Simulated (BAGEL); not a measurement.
**C2H3N3 (1H-1,2,3-triazole): levels of theory compared**

We compute a comparison of 4 runs (B3LYP/6-31G*, B3LYP/def2-SVP, PBE0/def2-SVP, RI-MP2/def2-SVP) of C2H3N3 (1H-1,2,3-triazole). 

Program for the calculation: BAGEL 1.2.2.

**1. The molecule**

C2H3N3 has 8 atoms, charge 0, and is taken as a singlet. SMILES: `c1c[nH]nn1`. The coordinates come from a GFN2-xTB relaxation.

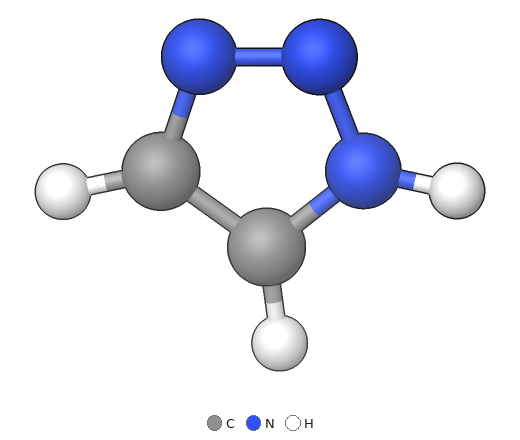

The structure, seen from a chosen angle (carbon grey, nitrogen blue, hydrogen white).

**2. A single-point energy at B3LYP/6-31G(d) (density fitting with qzvpp-jkfit, spherical functions) (run 1)**

File input.json:

```json
{ "bagel": [

{
  "title": "molecule",
  "basis": "6-31gs.json",
  "df_basis": "qzvpp-jkfit",
  "angstrom": true,
  "geometry": [
    { "atom": "C", "xyz": [   -0.278470,    1.052000,    0.026660 ] },
    { "atom": "C", "xyz": [    0.433470,    0.037910,    0.621550 ] },
    { "atom": "N", "xyz": [    0.178370,   -1.035920,   -0.160320 ] },
    { "atom": "N", "xyz": [   -0.631060,   -0.695660,   -1.158470 ] },
    { "atom": "N", "xyz": [   -0.905270,    0.544010,   -1.053160 ] },
    { "atom": "H", "xyz": [   -0.374290,    2.081430,    0.299710 ] },
    { "atom": "H", "xyz": [    1.061920,   -0.002980,    1.485360 ] },
    { "atom": "H", "xyz": [    0.515330,   -1.980790,   -0.061340 ] }
  ]
},
{ "title": "ks", "xc_func": "b3lyp" },
{ "title": "print", "file": "orbitals.molden", "orbitals": true }

]}
```

The basis set 6-31G* is read from a file made from the Basis Set Exchange's data (not shown).

Run with:

```console
$ BAGEL_NUM_THREADS=1 BAGEL input.json > input.out
```

Log:

```text
* using 1 threads per process

  ===============================================================
  ===============================================================

  *** Geometry ***

  { "atom" : "C", "xyz" : [     -0.526232,      1.987992,      0.050380 ] },
  { "atom" : "C", "xyz" : [      0.819140,      0.071640,      1.174559 ] },
  { "atom" : "N", "xyz" : [      0.337070,     -1.957605,     -0.302961 ] },
  { "atom" : "N", "xyz" : [     -1.192531,     -1.314607,     -2.189191 ] },
  { "atom" : "N", "xyz" : [     -1.710712,      1.028030,     -1.990184 ] },
  { "atom" : "H", "xyz" : [     -0.707306,      3.933333,      0.566370 ] },
  { "atom" : "H", "xyz" : [      2.006738,     -0.005631,      2.806924 ] },
  { "atom" : "H", "xyz" : [      0.973833,     -3.743151,     -0.115916 ] },

  Number of auxiliary basis functions:      435

  Since a DF basis is specified, we compute 2- and 3-index integrals:
    o Being stored without compression. Storage requirement is 0.020 GB

  Number of basis functions:       76
  Number of electrons      :       36

    * METHOD: MOLECULE                             0.43

  *** Kohn-Sham DFT ***

    * Removing 16318 points whose weight is below 1.00e-10
    * Grid points: 102930

  === Nuclear Repulsion ===
   166.4544973201

       - DIIS with orbital gradients will be used.

  === KS iteration (b3lyp / 6-31gs.json) ===
      0       -208.74426730          0.17385855           0.59
      1       -184.57107815          0.21904462           0.64
      2       -196.67463831          0.19014613           0.59
      3       -235.66301976          0.12729553           0.59
      4       -240.95327634          0.05416638           0.52
      5       -242.07571260          0.01946507           0.54
      6       -242.18282685          0.00938174           0.55
      7       -242.21122388          0.00288412           0.60
      8       -242.21345271          0.00152712           0.53
      9       -242.21422595          0.00029074           0.62
     10       -242.21424809          0.00015775           0.57
     11       -242.21425596          0.00007032           0.61
     12       -242.21425703          0.00004019           0.63
     13       -242.21425764          0.00000769           0.64
     14       -242.21425766          0.00000260           0.52
     15       -242.21425766          0.00000155           0.51
     16       -242.21425766          0.00000052           0.48
     17       -242.21425766          0.00000013           0.45
     18       -242.21425766          0.00000013           0.51
     19       -242.21425766          0.00000004           0.52
     20       -242.21425766          0.00000001           0.59
    * SCF iteration converged.

    * Permanent dipole moment:
           (   -1.039749,     0.498059,    -1.259522) a.u.

    * METHOD: KS                                  13.14

    * METHOD: PRINT                                0.01

  ===============================================================
```

Wall time 14 s (1 thread of Intel Xeon at 2.50GHz (Skylake/Cascade Lake), shared host); peak memory 0.37 GiB.

**3. A single-point energy at B3LYP/def2-SVP (density fitting with qzvpp-jkfit) (run 2)**

File dft.json:

```json
{ "bagel" : [

{
  "title" : "molecule",
  "basis" : "svp",
  "df_basis" : "qzvpp-jkfit",
  "angstrom" : "true",
  "geometry" : [
    { "atom" : "C", "xyz" : [   -0.278470,    1.052000,    0.026660 ] },
    { "atom" : "C", "xyz" : [    0.433470,    0.037910,    0.621550 ] },
    { "atom" : "N", "xyz" : [    0.178370,   -1.035920,   -0.160320 ] },
    { "atom" : "N", "xyz" : [   -0.631060,   -0.695660,   -1.158470 ] },
    { "atom" : "N", "xyz" : [   -0.905270,    0.544010,   -1.053160 ] },
    { "atom" : "H", "xyz" : [   -0.374290,    2.081430,    0.299710 ] },
    { "atom" : "H", "xyz" : [    1.061920,   -0.002980,    1.485360 ] },
    { "atom" : "H", "xyz" : [    0.515330,   -1.980790,   -0.061340 ] }
  ]
},
{
  "title" : "ks",
  "xc_func" : "b3lyp"
},
{
  "title" : "print",
  "file" : "orbitals.molden",
  "orbitals" : "true"
}

]}
```

Run with:

```console
$ BAGEL_NUM_THREADS=1 BAGEL dft.json > dft.out
```

Log:

```text
* using 1 threads per process

  ===============================================================
  ===============================================================

  *** Geometry ***

  { "atom" : "C", "xyz" : [     -0.526232,      1.987992,      0.050380 ] },
  { "atom" : "C", "xyz" : [      0.819140,      0.071640,      1.174559 ] },
  { "atom" : "N", "xyz" : [      0.337070,     -1.957605,     -0.302961 ] },
  { "atom" : "N", "xyz" : [     -1.192531,     -1.314607,     -2.189191 ] },
  { "atom" : "N", "xyz" : [     -1.710712,      1.028030,     -1.990184 ] },
  { "atom" : "H", "xyz" : [     -0.707306,      3.933333,      0.566370 ] },
  { "atom" : "H", "xyz" : [      2.006738,     -0.005631,      2.806924 ] },
  { "atom" : "H", "xyz" : [      0.973833,     -3.743151,     -0.115916 ] },

  Number of auxiliary basis functions:      435

  Since a DF basis is specified, we compute 2- and 3-index integrals:
    o Being stored without compression. Storage requirement is 0.025 GB

  Number of basis functions:       85
  Number of electrons      :       36

    * METHOD: MOLECULE                             0.48

  *** Kohn-Sham DFT ***

    * Removing 16318 points whose weight is below 1.00e-10
    * Grid points: 102930

  === Nuclear Repulsion ===
   166.4544973201

       - DIIS with orbital gradients will be used.

  === KS iteration (b3lyp / svp) ===
      0       -207.57335950          0.16630641           0.68
      1       -177.49361441          0.21858156           0.72
      2       -195.74539537          0.18061611           0.75
      3       -231.49553607          0.13810036           0.72
      4       -240.27695153          0.05717990           0.76
      5       -241.31875067          0.03822888           0.76
      6       -241.96069346          0.01290233           0.68
      7       -242.02087461          0.00674961           0.72
      8       -242.04072214          0.00190668           0.74
      9       -242.04224917          0.00030707           0.68
     10       -242.04227352          0.00018307           0.73
     11       -242.04228926          0.00004407           0.59
     12       -242.04228994          0.00001919           0.72
     13       -242.04229011          0.00000262           0.76
     14       -242.04229011          0.00000089           0.74
     15       -242.04229011          0.00000074           0.67
     16       -242.04229011          0.00000022           0.76
     17       -242.04229011          0.00000005           0.67
     18       -242.04229011          0.00000002           0.66
     19       -242.04229011          0.00000001           0.62
     20       -242.04229011          0.00000000           0.69
    * SCF iteration converged.

    * Permanent dipole moment:
           (   -1.039833,     0.520978,    -1.250497) a.u.

    * METHOD: KS                                  16.11

    * METHOD: PRINT                                0.02

  ===============================================================
```

It took 17 s on 1 thread of Intel Xeon at 2.50GHz (Skylake/Cascade Lake), shared host; peak memory 0.4 GiB.

Run 3 isn't shown in full; the table further down has it.

**4. The energy at RI-MP2/def2-SVP (density fitting with qzvpp-jkfit) (run 4)**

File calc.json:

```json
{ "bagel" : [

{
  "title" : "molecule",
  "basis" : "svp",
  "df_basis" : "qzvpp-jkfit",
  "angstrom" : true,
  "geometry" : [
    { "atom" : "C", "xyz" : [      -0.278470,       1.052000,       0.026660 ] },
    { "atom" : "C", "xyz" : [       0.433470,       0.037910,       0.621550 ] },
    { "atom" : "N", "xyz" : [       0.178370,      -1.035920,      -0.160320 ] },
    { "atom" : "N", "xyz" : [      -0.631060,      -0.695660,      -1.158470 ] },
    { "atom" : "N", "xyz" : [      -0.905270,       0.544010,      -1.053160 ] },
    { "atom" : "H", "xyz" : [      -0.374290,       2.081430,       0.299710 ] },
    { "atom" : "H", "xyz" : [       1.061920,      -0.002980,       1.485360 ] },
    { "atom" : "H", "xyz" : [       0.515330,      -1.980790,      -0.061340 ] }
  ]
},

{ "title" : "hf" },

{ "title" : "mp2", "ncore" : 5 }

]}
```

Run with:

```console
$ BAGEL_NUM_THREADS=1 BAGEL calc.json > calc.out
```

Log:

```text
* using 1 threads per process

  ===============================================================
  ===============================================================

  *** Geometry ***

  { "atom" : "C", "xyz" : [     -0.526232,      1.987992,      0.050380 ] },
  { "atom" : "C", "xyz" : [      0.819140,      0.071640,      1.174559 ] },
  { "atom" : "N", "xyz" : [      0.337070,     -1.957605,     -0.302961 ] },
[... 4 lines of this table left out ...]
  { "atom" : "H", "xyz" : [      0.973833,     -3.743151,     -0.115916 ] },

  Number of auxiliary basis functions:      435

  Since a DF basis is specified, we compute 2- and 3-index integrals:
    o Being stored without compression. Storage requirement is 0.025 GB

  Number of basis functions:       85
  Number of electrons      :       36

    * METHOD: MOLECULE                             0.49

  *** RHF ***

  === Nuclear Repulsion ===
   166.4544973201

      * DIIS with orbital gradients will be used.

  === RHF iteration (svp) ===
      0       -240.47043541          0.01225537           0.09
      1       -240.56579691          0.00583586           0.09
      2       -240.58031859          0.00208165           0.09
[... 13 lines of this table left out ...]
     16       -240.58337789          0.00000001           0.10
    * SCF iteration converged.

    * Permanent dipole moment:
           (   -1.119059,     0.509916,    -1.365910) a.u.

    * METHOD: HF                                   1.92

  *** RHF ***

  === Nuclear Repulsion ===
   166.4544973201

      * DIIS with orbital gradients will be used.

  === RHF iteration (svp) ===
      0       -240.58337789          0.00000001           0.10
    * SCF iteration converged.

    * Permanent dipole moment:
           (   -1.119058,     0.509916,    -1.365910) a.u.

  === DF-MP2 calculation ===

    * freezing 5 orbitals
    * 3-index integral transformation done
    * assembly done

      MP2 correlation energy:   -0.7520998285      0.08

      MP2 total energy:       -241.3354777147

    * METHOD: MP2                                  0.30

  ===============================================================
```

Wall time 3.3 s (1 thread of Intel Xeon at 2.50GHz (Skylake/Cascade Lake), shared host); peak memory 0.1 GiB.

**5. Overview of the runs**

```tsv
run	level	frozen core orbitals	energy (Eh)	dipole moment (D)	HOMO energy (eV)	LUMO energy (eV)	wall time
1	B3LYP/6-31G* (density fitting with qzvpp-jkfit, spherical functions)	–	-242.214258	4.34	-7.06	0.11	14 s
2	B3LYP/def2-SVP (density fitting with qzvpp-jkfit)	–	-242.042290	4.34	-7.08	-0.12	17 s
3	PBE0/def2-SVP (density fitting with qzvpp-jkfit)	–	-241.774505	4.42	-7.45	0.07	15 s
4	RI-MP2/def2-SVP (density fitting with qzvpp-jkfit)	5	-241.335478	–	–	–	3.3 s
```

**6. Outcome**

| quantity | value |
| --- | --- |
| run 4: total energy | -241.33548 Eh |
| run 4: correlation energy (5 core orbitals frozen) | -752.1 mEh |

What this shows: Over runs 1, 2, 3 the dipole moment (its size) runs from 4.34 D (B3LYP/6-31G*) to 4.42 D (PBE0/def2-SVP). The two ends differ in method and basis. Over runs 1, 2, 3 the HOMO–LUMO gap runs from 6.96 eV (B3LYP/def2-SVP) to 7.51 eV (PBE0/def2-SVP). Totals of different functionals can't be ranked against each other. All runs together took 50 s, the longest 17 s.
